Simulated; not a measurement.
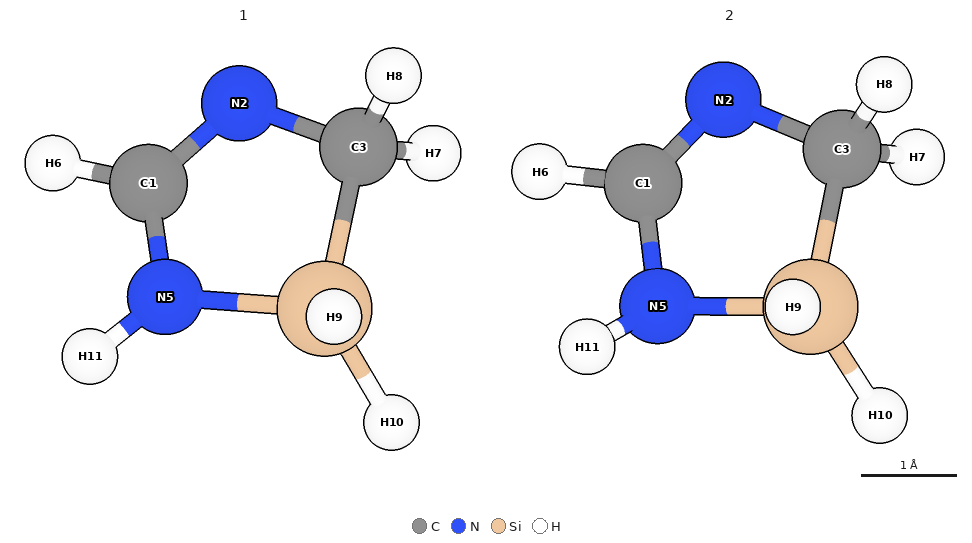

Two geometries of C$_{2}$H$_{6}$N$_{2}$Si (coarse preliminary run), drawn at one scale. One is the start of a relaxation, the other its converged end. The picture is a ball-and-stick view, seen at a tilt.

These are results of RKS PBE-D4/def2-SVP, not measurements. (force threshold 0.03 eV/Å; at most 200 steps)

Which one is relaxed?

Answer. Structure 1 is the relaxed one. The start comes from a force field. Over 5 accepted moves (6 points after the start) the energy falls by 0.647 eV. The largest force component goes from 5.3 to 0.011 eV/Å. The line search rejected the trial step at point 3 of the run, counted from 0. An H atom moves most after the best rigid fit: 0.33 Å. By element the largest moves are H 0.33 Å, N 0.21 Å, C 0.09 Å, Si 0.04 Å. Near-neighbour distances that change, for instance: H–Si 1.410 → 1.507 Å, C–N 1.232 → 1.288 Å, C–Si 1.875 → 1.927 Å, C–H 1.146 → 1.107 Å. Bond angles that change, for instance: Si–N–H 119.4° → 131.2°, N–C–H 107.7° → 117.3°, H–Si–H 117.1° → 107.7°.

A run of the calculation behind this (11 atoms in its input) took 7.5 s of wall time on 4 threads of Arm Neoverse V2. The command was `dft run in.yaml --threads 4 --pin off --events-out ev --progress --plain --max-ram 10444MiB`. The host was shared, and the program was a development build.
